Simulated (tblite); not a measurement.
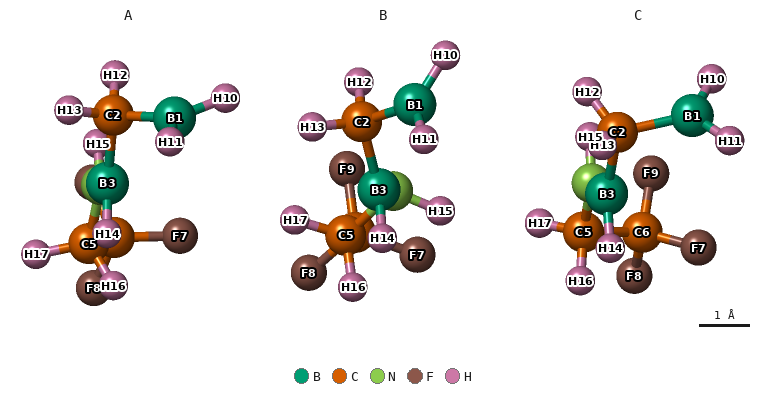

3 geometries from one relaxation of C₃H₈B₂F₃N, in shuffled order. Style: ball-and-stick. Shown from a free direction.

These are results of GFN2-xTB geometry optimisation, gas phase in tblite 0.8.0, not measurements. 

**Order the frames from highest to lowest energy.**

B, A, C. They are steps 0, 77, 185, at +1.479 eV, +0.089 eV relative to the last. After 185 geometry steps the energy has fallen by 1.479 eV. The atom that moves furthest after the best rigid fit is an H atom (2.62 Å). Largest moves by element: H 2.62 Å, F 1.52 Å, N 1.20 Å, B 0.96 Å, C 0.80 Å. Near-neighbour distances that change, for instance: B–N 1.530 → 1.389 Å, C–F 1.388 → 1.337 Å, C–N 1.476 → 1.437 Å, C–H 1.125 → 1.088 Å. Among the angles between lasting bonds that change: B–N–C 108.6° → 127.0°, B–N–H 106.4° → 120.2°, B–C–B 110.3° → 106.2°. Among other motions, groups turn about B–C by about 30°, B–C by about 30°.

Cost: the GFN2-xTB geometry optimisation behind this (17 atoms in its input) took 1.1 s (wall time) on one thread of Intel Xeon Platinum 8488C, with a peak memory of 0.18 GiB. The host was shared with other jobs, which can slow a run.
